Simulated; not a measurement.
# CaTiO3 (model cell, started as cubic perovskite with Ti in the octahedra): a soft mode frozen in, part 2 of 2

Which phase does CaTiO3 (model cell, started as cubic perovskite with Ti in the octahedra) fall into along its unstable mode, and how much energy does it gain?

DFT PBEsol, scalar-relativistic, plane waves, PAW; PAW set soft_1.

So far, highest frequency on the path or at a solved wavevector (cm⁻¹): step 2 (the dispersion) 889. Also lowest frequency on the path (cm⁻¹): step 2 -208.

## 4. The mode frozen in, largest atomic shift 0.45 Å

The atoms are moved along the unstable eigenvector, the largest shift by 0.45 Å, with the cell fixed.

The input, input.yaml:

```yaml
crystal:
  lattice:
    - [0.0, -3.8414739575, -3.8414739575]
    - [0.0, -3.8414739575, 3.8414739575]
    - [-7.6829479151, -3.8414739575, 0.0]
  atoms:
    - { symbol: Ca, position: [0.0, 0.0, 0.0] }
    - { symbol: Ca, position: [0.5, 0.5, 0.0] }
    - { symbol: Ca, position: [0.75, 0.75, 0.5] }
    - { symbol: Ca, position: [0.25, 0.25, 0.5] }
    - { symbol: Ti, position: [0.375, 0.875, 0.25] }
    - { symbol: Ti, position: [0.875, 0.375, 0.25] }
    - { symbol: Ti, position: [0.125, 0.625, 0.75] }
    - { symbol: Ti, position: [0.625, 0.125, 0.75] }
    - { symbol: O, position: [0.1835712678, 0.1835712678, 0.25] }
    - { symbol: O, position: [0.5664287322, 0.5664287322, 0.25] }
    - { symbol: O, position: [0.8164287322, 0.8164287322, 0.75] }
    - { symbol: O, position: [0.4335712678, 0.4335712678, 0.75] }
    - { symbol: O, position: [0.6835712678, 0.0664287322, 0.25] }
    - { symbol: O, position: [0.0664287322, 0.6835712678, 0.25] }
    - { symbol: O, position: [0.3164287322, 0.9335712678, 0.75] }
    - { symbol: O, position: [0.9335712678, 0.3164287322, 0.75] }
    - { symbol: O, position: [0.25, 0.75, 0.5] }
    - { symbol: O, position: [0.75, 0.25, 0.5] }
    - { symbol: O, position: [0.0, 0.5, 1.0] }
    - { symbol: O, position: [0.5, 0.0, 1.0] }
kpoints:
  mp_grid: { grid: [6, 6, 6] }
hamiltonian:
  xc: pbesol
  pseudopotentials: { kind: paw, paw: { folder: soft_1 }, xc_functional: pbe }
scf:
  occupations: { method: gaussian, width: 0.02 }
output:
  forces: true
  stress: true
  eigenvalues: true
```

Started as:

```bash
$ dft run input.yaml --threads 8 --pin off --max-ram 16384MiB --backend cpu --events-out ev --progress --plain --runs-dir out
```

Numbers of over 12 decimals in the logs are rounded to 6 here.

Log:

```text
[...]
Crystal: 20 atoms, lattice volume = 226.753 Å³
Basis set: ecut = 420 eV, 4457 PW (Γ), exchange–correlation on 80×80×120 points (8 copies of the dense FFT grid, shifted against one another)
Bands: 100, of which v1, the nominal top of the filled ones, is band 80 counted from 1 (79 counted from 0)
Symmetry: 16 space group operations
[...]
k-points: 30 of 216
[...]
k-point 0: bands = [... 76 lower, 8.6944, 8.6944, 8.8624, 8.8624, 11.1119, 11.1119, 11.2925, 11.4171, ... 9 higher]
  k-point 1: bands = [... 76 lower, 8.7183, 8.7183, 8.8407, 8.8407, 11.2713, 11.2713, 11.3002, 11.4082, ... 9 higher]
  k-point 2: bands = [... 76 lower, 8.8044, 8.8044, 8.9513, 8.9513, 11.3217, 11.3847, 11.6571, 11.6571, ... 9 higher]
  k-point 29: bands = [... 76 lower, 8.1580, 8.3623, 8.7175, 8.8627, 11.3794, 11.7702, 12.6381, 12.6629, ... 9 higher]
[key lines of the parts left out:]
SCF converged after 9 iterations
Free energy (F): -23834.468079 eV
Fermi energy:    10.076640 eV
P = ⅓ Tr σ = -3.7394 GPa (-37.394 kbar)
```

Wall time 11 s (8 threads of Intel Xeon at 2.70GHz, shared host); peak memory 1.5 GiB; 78 s of CPU time.

Numbers from this step:

| Property | Result |
| --- | --- |
| pressure | -3.739 GPa |
| gap on the k-mesh | 2.071 eV |
| energy from the undistorted cell | -40.98 meV/atom |

The energy, extrapolated to zero smearing, is -40.98 meV/atom against the undistorted cell.

The run ends at a pressure of -3.74 GPa, with forces up to 0.099 eV/Å.

## 5. Energy along the mode, all amplitudes (two of the runs are shown above)

An imaginary frequency means negative curvature, so the energy should fall and then rise again as anharmonic terms take over.

This step gave:

```
depth at the lowest point sampled  : 40.98 meV/atom
largest atomic shift at that point : 0.45 Å
```

Table of energy from the parent by largest atomic shift:

| largest atomic shift (Å) | energy from the parent (meV/atom) |
| --- | --- |
| 0.000 | 0 |
| 0.040 | -0.769 |
| 0.080 | -3.03 |
| 0.140 | -8.86 |
| 0.220 | -19.8 |
| 0.320 | -33.9 |
| 0.450 | -41.0 |
| 0.600 | -8.59 |

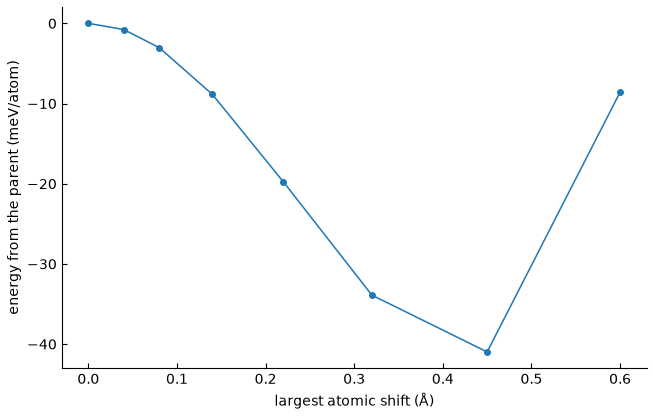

Energy from the parent, plotted against largest atomic shift.

Displacement at unit largest shift by atom:

| atom | x (Å) | y (Å) | z (Å) | size |
| --- | --- | --- | --- | --- |
| Ca1 | 0.00 | 0.00 | 0.00 | 0.00 |
| Ca2 | 0.00 | 0.00 | 0.00 | 0.00 |
| Ca3 | 0.00 | 0.00 | 0.00 | 0.00 |
| Ca4 | 0.00 | 0.00 | 0.00 | 0.00 |
| Ti5 | 0.00 | 0.00 | 0.00 | 0.00 |
| Ti6 | 0.00 | 0.00 | 0.00 | 0.00 |
| Ti7 | 0.00 | 0.00 | 0.00 | 0.00 |
| Ti8 | 0.00 | 0.00 | 0.00 | 0.00 |
| O9 | 0.00 | -1.00 | 0.00 | 1.00 |
| O10 | 0.00 | 1.00 | 0.00 | 1.00 |
| O11 | 0.00 | 1.00 | 0.00 | 1.00 |
| O12 | 0.00 | -1.00 | 0.00 | 1.00 |
| O13 | 0.00 | 0.00 | -1.00 | 1.00 |
| O14 | 0.00 | 0.00 | 1.00 | 1.00 |
| O15 | 0.00 | 0.00 | 1.00 | 1.00 |
| O16 | 0.00 | 0.00 | -1.00 | 1.00 |
| O17 | 0.00 | 0.00 | 0.00 | 0.00 |
| O18 | 0.00 | 0.00 | 0.00 | 0.00 |
| O19 | 0.00 | 0.00 | 0.00 | 0.00 |
| O20 | 0.00 | 0.00 | 0.00 | 0.00 |

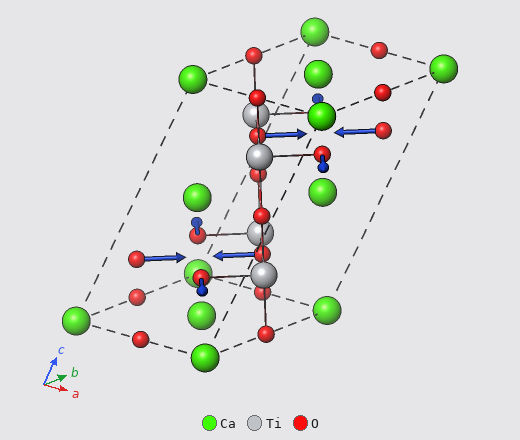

Displacement at unit largest shift as arrows, the longest 1 Å. Some periodic images of atoms are drawn too.

The lowest of the steps tried is at 0.45 Å, 41.0 meV/atom below the parent; the bottom of the well need not coincide with a step.

## 6. Relaxing from the distorted cell

Starting from the lowest point found, all atoms and the cell are let go, so that strain and other modes of the same symmetry can join in.

input.yaml: that of step 4 with these lines changed.

```diff
@@ -32,3 +32,3 @@
 scf:
-  occupations: { method: gaussian, width: 0.02 }
+  occupations: { method: fixed }
 output:
@@ -37 +37,6 @@
   eigenvalues: true
+relax:
+  adjacent_minimum: "off"
+  f_tol: 0.002
+  max_steps: 120
+  cell: { stress_tol: 0.03 }
```

Log:

```text
[...]
Crystal: 20 atoms, lattice volume = 226.753 Å³
Basis set: ecut = 420 eV, 4457 PW (Γ), exchange–correlation on 80×80×120 points (8 copies of the dense FFT grid, shifted against one another)
Bands: 100, of which v1, the nominal top of the filled ones, is band 80 counted from 1 (79 counted from 0)
Symmetry: 16 space group operations
[...]
k-points: 30 of 216
[...]
SCF iter   1: F=—  HF=-23836.517886 eV  |F-HF|=—  |Δ(HF+E_count)|=         —  Δρ=6.13e-2  dr2=8.41e0  ethr=3.10e-3  ⟨swp⟩=5.0  Hψ=9752  notcnv=0  defer=466
[...]
SCF iter  11: F=-23834.468079 eV  HF=-23834.468079 eV  |F-HF|=6.91e-10  |Δ(HF+E_count)|=   1.32e-7  Δρ=1.57e-6  dr2=5.89e-9  ethr=6.25e-11  ⟨swp⟩=14.0  Hψ=17303  notcnv=0
SCF 1 converged in 11 iterations: F = -23834.468079 eV  dr2 = 5.89e-9
[...]
relax step   1: F+E_penalty+E_count = -23834.46807923 eV  Δ(F+E_penalty+E_count) = +0.000e0 eV  max|allowed force component| = 9.740e-2 eV/Å  Δτ_max = 0.0000 Å  P = -3.739 GPa  Ω = 226.753 Å³  (11 SCF iters, dr2 threshold 1.00e-7 eV, accepted)
Crystal: 20 atoms, lattice volume = 222.319 Å³
Basis set: ecut = 420 eV, 4329 PW (Γ), exchange–correlation on 80×80×120 points (8 copies of the dense FFT grid, shifted against one another)
[...]
iter 1 solved again at ethr=7.76e-6 eV; its pass at ethr=3.10e-3 eV (dr2=1.24e-2 eV) is discarded
[...]
SCF iter   6: F=-23834.586351 eV  HF=-23834.586351 eV  |F-HF|=4.58e-7  |Δ(HF+E_count)|=   2.03e-6  Δρ=2.64e-5  dr2=1.18e-6  ethr=1.25e-9  ⟨swp⟩=13.6  Hψ=17627  notcnv=0
SCF 2 converged in 6 iterations: F = -23834.586351 eV  dr2 = 1.18e-6
relax step   2: F+E_penalty+E_count = -23834.58635105 eV  Δ(F+E_penalty+E_count) = -1.183e-1 eV  max|allowed force component| = 6.381e-2 eV/Å  Δτ_max = 0.0102 Å  P = -0.450 GPa  Ω = 222.319 Å³  energy of the carried Pulay correction = +1.092e-2 eV  (6 SCF iters, dr2 threshold 2.00e-6 eV, accepted)
Crystal: 20 atoms, lattice volume = 221.025 Å³
Basis set: ecut = 420 eV, 4297 PW (Γ), exchange–correlation on 80×80×120 points (8 copies of the dense FFT grid, shifted against one another)
[...]
SCF iter   7: F=-23834.615747 eV  HF=-23834.615747 eV  |F-HF|=1.02e-7  |Δ(HF+E_count)|=   2.92e-7  Δρ=8.62e-6  dr2=1.90e-7  ethr=1.25e-9  ⟨swp⟩=14.9  Hψ=16051  notcnv=0
SCF 3 converged in 7 iterations: F = -23834.615747 eV  dr2 = 1.90e-7
relax step   3: F+E_penalty+E_count = -23834.61574713 eV  Δ(F+E_penalty+E_count) = -2.940e-2 eV  max|allowed force component| = 2.180e-2 eV/Å  Δτ_max = 0.0045 Å  P = +0.372 GPa  Ω = 221.025 Å³  energy of the carried Pulay correction = +1.415e-2 eV  (7 SCF iters, dr2 threshold 2.00e-6 eV, accepted)
[...]
relax step   4: F+E_penalty+E_count = -23834.61614261 eV  Δ(F+E_penalty+E_count) = -3.955e-4 eV  max|allowed force component| = 2.693e-3 eV/Å  Δτ_max = 0.0046 Å  P = +0.040 GPa  Ω = 221.438 Å³  energy of the carried Pulay correction = +1.311e-2 eV  (4 SCF iters, dr2 threshold 1.69e-6 eV, accepted)
[...]
relax step   5: F+E_penalty+E_count = -23834.61605479 eV  Δ(F+E_penalty+E_count) = +8.782e-5 eV  max|allowed force component| = 6.317e-4 eV/Å  Δτ_max = 0.0007 Å  P = -0.008 GPa  Ω = 221.477 Å³  energy of the carried Pulay correction = +1.302e-2 eV  (6 SCF iters, dr2 threshold 6.22e-9 eV, accepted)
[...]
relax step   6: F+E_penalty+E_count = -23834.60588098 eV  Δ(F+E_penalty+E_count) = +1.017e-2 eV  max|allowed force component| = 7.785e-4 eV/Å  Δτ_max = 0.0000 Å  P = -0.095 GPa  Ω = 221.477 Å³  stress off target by 1.34e-1 GPa  SCF on the basis re-selected at this cell (its energy is not comparable with the rows above)  (7 SCF iters)
[...]
relax step   7: F+E_penalty+E_count = -23834.60626111 eV  Δ(F+E_penalty+E_count) = -3.801e-4 eV  max|allowed force component| = 1.623e-4 eV/Å  Δτ_max = 0.0006 Å  P = -0.000 GPa  Ω = 221.353 Å³  energy of the carried Pulay correction = +3.139e-4 eV  (5 SCF iters, dr2 threshold 4.49e-8 eV, accepted)
[...]
SCF iter   6: F=-23834.605953 eV  HF=-23834.605953 eV  |F-HF|=1.82e-11  |Δ(HF+E_count)|=  1.82e-11  Δρ=1.34e-7  dr2=2.70e-11  ethr=1.00e-12  ⟨swp⟩=14.8  Hψ=16228  notcnv=0
SCF 8 converged in 6 iterations: F = -23834.605953 eV  dr2 = 2.70e-11
relax step   8: F+E_penalty+E_count = -23834.60595270 eV  Δ(F+E_penalty+E_count) = +3.084e-4 eV  max|allowed force component| = 1.601e-4 eV/Å  Δτ_max = 0.0000 Å  P = -0.002 GPa  Ω = 221.353 Å³  stress off target by 2.88e-3 GPa  SCF on the basis re-selected at this cell (its energy is not comparable with the rows above)  (6 SCF iters)
[...]
SCF converged after 6 iterations
Free energy (F): -23834.605953 eV
[...]
Internal energy: -23834.605953 eV  (E = F + TS)
E sigma→0 (E₀):  -23834.605953 eV
Fermi energy:    9.342418 eV
[...]
--- Forces (eV/Å), atoms counted from 1 ---
  atom   1  Ca    -0.00000000     0.00000000     0.00000000
  atom   2  Ca     0.00000000    -0.00000000    -0.00000000
  atom   3  Ca     0.00000000    -0.00000000    -0.00000000
  atom   4  Ca    -0.00000000     0.00000000     0.00000000
  atom   5  Ti     0.00014949     0.00000000     0.00000000
  atom   6  Ti     0.00014949    -0.00000000    -0.00000000
  atom   7  Ti    -0.00014949     0.00000000     0.00000000
  atom   8  Ti    -0.00014949    -0.00000000    -0.00000000
  atom   9  O      0.00003334    -0.00016013    -0.00000000
  atom  10  O      0.00003334     0.00016013     0.00000000
  atom  11  O     -0.00003334     0.00016013     0.00000000
  atom  12  O     -0.00003334    -0.00016013    -0.00000000
  atom  13  O      0.00003334    -0.00000000    -0.00016013
  atom  14  O      0.00003334    -0.00000000     0.00016013
  atom  15  O     -0.00003334     0.00000000     0.00016013
  atom  16  O     -0.00003334    -0.00000000    -0.00016013
  atom  17  O     -0.00000000    -0.00000000    -0.00000000
  atom  18  O      0.00000000     0.00000000     0.00000000
  atom  19  O     -0.00000000    -0.00000000     0.00000000
  atom  20  O      0.00000000     0.00000000     0.00000000
  max |Σ_I F_I| component: 4.34e-19 eV/Å
--- Stress (GPa, compression-positive) ---
       -0.000153      -0.000000       0.000000
       -0.000000      -0.002877      -0.000000
        0.000000      -0.000000      -0.002877
  P = ⅓ Tr σ = -0.0020 GPa (-0.020 kbar)
--- Band table (eV; the first three rows and the last of 30) ---
  k-point 0: bands = [... 76 lower, 9.0851, 9.0851, 9.2352, 9.2352, 11.4708, 11.4708, 11.7210, 11.8360, ... 16 higher]
  k-point 1: bands = [... 76 lower, 9.0917, 9.0917, 9.2169, 9.2169, 11.6225, 11.6225, 11.7282, 11.8278, ... 16 higher]
  k-point 2: bands = [... 76 lower, 9.1862, 9.1862, 9.2473, 9.2473, 11.7482, 11.8061, 11.9916, 11.9916, ... 16 higher]
  k-point 29: bands = [... 76 lower, 8.4857, 8.6945, 8.9705, 9.1309, 11.7571, 12.1233, 12.9932, 13.1429, ... 16 higher]
--- Relaxed structure (6 steps of the walk, 6 accepted, 2 SCFs on fresh bases) ---
  F+E_penalty+E_count = -23834.60595270 eV   max|allowed force component| = 1.601e-4 eV/Å   (the final SCF, on the basis selected at the relaxed cell)
  cell:  # Å, volume = 221.3526 Å³
    - [0, -3.775946, -3.775946]
    - [0, -3.775946, 3.775946]
    - [-7.762529, -3.775946, 0]
  atoms:
    - { symbol: Ca, position: [0, 0, 0] }
    - { symbol: Ca, position: [0.5, 0.5, 0] }
    - { symbol: Ca, position: [0.75, 0.75, 0.5] }
    - { symbol: Ca, position: [0.25, 0.25, 0.5] }
    - { symbol: Ti, position: [0.374817, 0.874817, 0.250366] }
    - { symbol: Ti, position: [0.874817, 0.374817, 0.250366] }
    - { symbol: Ti, position: [0.125183, 0.625183, 0.749634] }
    - { symbol: Ti, position: [0.625183, 0.125183, 0.749634] }
    - { symbol: O, position: [0.184792, 0.184792, 0.250428] }
    - { symbol: O, position: [0.564780, 0.564780, 0.250428] }
    - { symbol: O, position: [0.815208, 0.815208, 0.749572] }
    - { symbol: O, position: [0.435220, 0.435220, 0.749572] }
    - { symbol: O, position: [0.684792, 0.064780, 0.250428] }
    - { symbol: O, position: [0.064780, 0.684792, 0.250428] }
    - { symbol: O, position: [0.315208, 0.935220, 0.749572] }
    - { symbol: O, position: [0.935220, 0.315208, 0.749572] }
    - { symbol: O, position: [0.25, 0.75, 0.5] }
    - { symbol: O, position: [0.75, 0.25, 0.5] }
    - { symbol: O, position: [0.0, 0.5, 1.0] }
    - { symbol: O, position: [0.5, 0.0, 1.0] }
```

It took 89 s on 8 threads; peak memory 1.6 GiB.

Relaxation path:

| step | energy less that of the first step (eV) | largest force component (eV/Å) | pressure (GPa) | volume (Å³) |
| --- | --- | --- | --- | --- |
| 1 | 0.0000 | 0.0974 | -3.74 | 226.75 |
| 2 | -0.1183 | 0.0638 | -0.45 | 222.32 |
| 3 | -0.1477 | 0.0218 | 0.37 | 221.03 |
| 4 | -0.1481 | 0.0027 | 0.04 | 221.44 |
| 5 | -0.1480 | 0.0006 | -0.01 | 221.48 |
| 6* | -0.1378 | 0.0008 | -0.09 | 221.48 |
| 7 | -0.1382 | 0.0002 | 0.00 | 221.35 |
| 8* | -0.1379 | 0.0002 | 0.00 | 221.35 |

Relaxation steps marked * repeat the geometry before them on a plane-wave basis chosen anew for their cell, so energy and pressure can jump there.

Forces are held to the 16 operations that the run works with; a distortion that breaks them can't arise in this run.

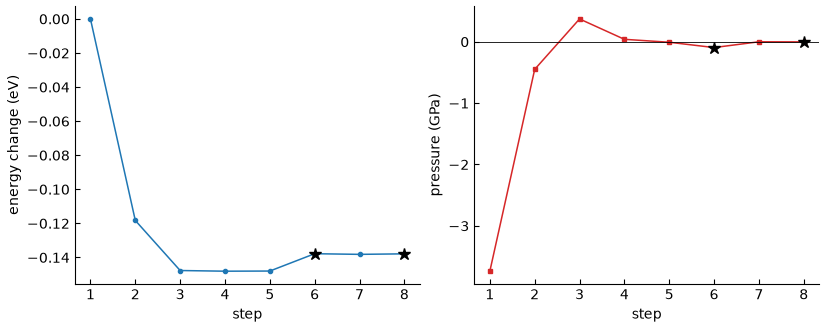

Energy and pressure along the relaxation. Stars mark steps on a basis chosen anew.

| conventional cell, symmetrised | before | after | change |
| --- | --- | --- | --- |
| a (Å) | 5.433 | 5.340 | -1.7 % |
| b (Å) | 5.433 | 5.340 | -1.7 % |
| c (Å) | 15.366 | 15.525 | +1.0 % |
| volume (Å³/atom) | 11.34 | 11.07 | -2.4 % |

The atoms that moved most (Å, as changes of fractional coordinates times the final cell):

| atom | dx | dy | dz | length |
| --- | --- | --- | --- | --- |
| O10 | -0.003 | 0.011 | 0.000 | 0.011 |
| O11 | 0.003 | 0.011 | 0.000 | 0.011 |
| O13 | -0.003 | 0.000 | -0.011 | 0.011 |
| O14 | -0.003 | 0.000 | 0.011 | 0.011 |
| O16 | 0.003 | 0.000 | -0.011 | 0.011 |
| O15 | 0.003 | 0.000 | 0.011 | 0.011 |
| O12 | 0.003 | -0.011 | 0.000 | 0.011 |
| O9 | -0.003 | -0.011 | 0.000 | 0.011 |

Numbers from this step:

```yaml
pressure: -0.001969 GPa
gap_on_the_k_mesh: 2.128 eV
volume_per_atom: 11.07 Å³
```

The distorted start has space group I4/mcm; the relaxation ends in I4/mcm.

## 7. The new phase in its own primitive cell

The relaxed structure is symmetrised, reduced to its primitive cell and relaxed tightly, as its phonons need.

The input, input.yaml:

```yaml
crystal:
  lattice:
    - [-2.6699966897, 2.6699966897, 7.7625289561]
    - [2.6699966897, -2.6699966897, 7.7625289561]
    - [2.6699966897, 2.6699966897, -7.7625289561]
  atoms:
    - { symbol: Ca, position: [0.5, 0.0, 0.5] }
    - { symbol: Ca, position: [0.0, 0.5, 0.5] }
    - { symbol: Ca, position: [0.75, 0.25, 0.5] }
    - { symbol: Ca, position: [0.25, 0.75, 0.5] }
    - { symbol: Ti, position: [0.6251832066, 0.6251832066, 0.0] }
    - { symbol: Ti, position: [0.1251832066, 0.1251832066, 0.0] }
    - { symbol: Ti, position: [0.8748167934, 0.8748167934, 0.0] }
    - { symbol: Ti, position: [0.3748167934, 0.3748167934, 0.0] }
    - { symbol: O, position: [0.935220331, 0.435220331, 0.1200123851] }
    - { symbol: O, position: [0.3152079459, 0.8152079459, 0.8799876149] }
    - { symbol: O, position: [0.064779669, 0.564779669, 0.8799876149] }
    - { symbol: O, position: [0.6847920541, 0.1847920541, 0.1200123851] }
    - { symbol: O, position: [0.8152079459, 0.935220331, 0.5] }
    - { symbol: O, position: [0.435220331, 0.3152079459, 0.5] }
    - { symbol: O, position: [0.1847920541, 0.064779669, 0.5] }
    - { symbol: O, position: [0.564779669, 0.6847920541, 0.5] }
    - { symbol: O, position: [0.75, 0.75, 0.0] }
    - { symbol: O, position: [0.25, 0.25, 0.0] }
    - { symbol: O, position: [0.0, 0.0, 0.0] }
    - { symbol: O, position: [0.5, 0.5, 0.0] }
kpoints:
  mp_grid: { grid: [8, 8, 8] }
hamiltonian:
  xc: pbesol
  pseudopotentials: { kind: paw, paw: { folder: soft_1 }, xc_functional: pbe }
scf:
  occupations: { method: fixed }
output:
  forces: true
  stress: true
  eigenvalues: true
relax:
  adjacent_minimum: "off"
  f_tol: 0.001
  max_steps: 60
  cell: { stress_tol: 0.01 }
```

Log:

```text
[...]
- { symbol: O, position: [0.684792, 0.184792, 0.120012] }
    - { symbol: O, position: [0.815208, 0.935220331, 0.5] }
    - { symbol: O, position: [0.435220, 0.3152079459, 0.5] }
    - { symbol: O, position: [0.184792, 0.064780, 0.5] }
    - { symbol: O, position: [0.564780, 0.684792, 0.5] }
    - { symbol: O, position: [0.75, 0.75, 0.0] }
    - { symbol: O, position: [0.25, 0.25, 0.0] }
    - { symbol: O, position: [0.0, 0.0, 0.0] }
    - { symbol: O, position: [0.5, 0.5, 0.0] }
[key lines of the parts left out:]
SCF converged after 8 iterations
Free energy (F): -23834.605939 eV
Fermi energy:    9.342407 eV
P = ⅓ Tr σ = -0.0021 GPa (-0.021 kbar)
```

It took 48 s on 8 threads; peak memory 1.8 GiB.

Little changed from the start: no atom moved by 0.005 Å and no cell edge by 0.1 %.

Numbers from this step:

| Property | Result |
| --- | --- |
| pressure | -0.002077 GPa |
| direct gap on mesh | 2.236 eV |

The largest force component left is 0.15 meV/Å and the pressure is -0.002 GPa, within the tolerances set. The cell now holds 11.07 Å³/atom.

## 8. The phases reached

The phases reached along the modes that were followed are set side by side.

Energies are those of the first relaxation, on the mesh of the frozen mode; space group, volume and gap are those of the last relaxation. Phases, by row:

| mode frozen in | space group | energy from parent (meV/atom) | volume (Å³/atom) | gap on mesh (eV) | lowest zone-centre optical mode (cm⁻¹) | largest shift (Å) |
| --- | --- | --- | --- | --- | --- | --- |
| parent | Pm-3m | 0 | 11.34 | 1.894 | – | – |
| q = (-0.5, -0.5, -0.5), 208i cm⁻¹ | I4/mcm | -51.57 | 11.05 | 2.381 | -105.5 | 0.459 |
| q = (-0.5, -0.5, -0.5), 208i cm⁻¹ | R-3c | -55.44 | 11.09 | 2.353 | -125 | 0.383 |
| q = (-0.5, -0.5, -0.5), 208i cm⁻¹ | Imma | -58.46 | 11.07 | 2.257 | -46.7 | 0.469 |
| q = (0.25, -0.5, -0.5), 203i cm⁻¹ | I4/mcm | -47.87 | 11.07 | 2.128 | – | 0.453 |

## 9. What came out

* unstable mode of the parent: q = (0.25, -0.5, -0.5), 203i cm⁻¹
* depth at the lowest point sampled: 41.0 meV/atom
* largest atomic shift at that point: 0.45 Å
* space group reached (within 0.01 Å): I4/mcm
* energy gained over the parent (first relaxation, on the mesh of the frozen mode): 47.9 meV/atom
* volume per atom, phase reached: 11.1 Å³
* gap on the k-mesh, phase reached: 2.13 eV

Along this mode the structure falls into I4/mcm, 47.9 meV/atom below the parent. At the parent's cell the well is 40.98 meV/atom deep on the steps tried, with its lowest point at a shift of 0.45 Å. Relaxing atoms and cell changes the gain by +6.89 meV/atom against the lowest step (energies at zero smearing). The modes of the phase reached were not computed on this path. Of the 4 patterns followed to their end from this parent, this one ends 10.6 meV/atom above the lowest, Imma. Each path keeps the symmetry of its pattern, so a lower phase may lie along a pattern not tried. The PAW files were made for PBE and serve the other functionals too. The starting cell was built on a prototype and not taken from a measurement, so the phase need not exist.

[Logs are printed without paths, hosts, clocks, repeated set-up lines and the standing remarks that a program may print on its own settings, such as how far it seeks lower states.]

[Hosts, paths, dates, database ids (printed as entryN), source tags and the programs' standing remarks are cut or masked in the printed files.]
